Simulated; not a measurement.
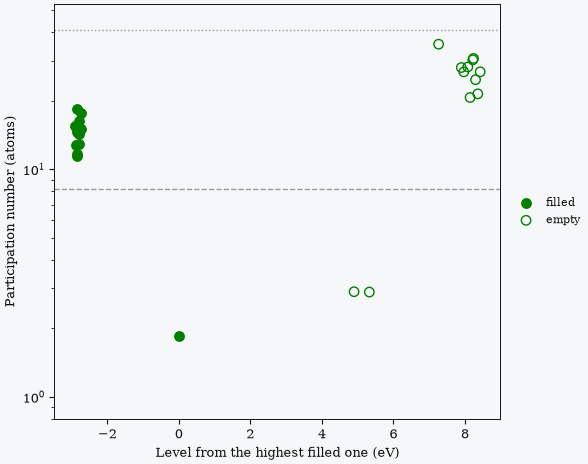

Levels near the gap of a 41-atom cell against the number of atoms over which each spreads (dotted: all atoms; dashed: a fifth of them). Host CsCaF₃ with interstitial N.

System: Cs8Ca8F24N (defect cell), 41 atoms in the cell, cell charge +1 e; a = 8.99 Å, b = 8.99 Å, c = 8.99 Å, α = 90.00°, β = 90.00°, γ = 90.00°.

DFT, HSE06, PAW, plane waves, one k point, (0.25, 0.25, 0.25), 420 eV cutoff.

Q: Which of these levels are localised (under the dashed line)?

A: 3 of the 24 levels shown spread over less than a fifth of the cell: 0.00 eV (filled, over about 2 atoms, mostly N), 4.90 eV (empty, over about 3 atoms, mostly N) and 5.33 eV (empty, over about 3 atoms, mostly N).

Q: How far apart are the highest filled and the lowest empty level?

A: The lowest empty level lies 4.90 eV above the highest filled one.

One k point in a finite cell, so levels carry errors of tenths of an eV.

The HSE06 single point behind this (41 atoms in its input) took 49 s on 8 threads of AMD EPYC 9R45. Launch command: `dft run in.yaml --threads 8 --pin off --max-ram 13300MiB --runs-dir r --events-out ev --progress --plain`. The host was shared, and the program was a development build.
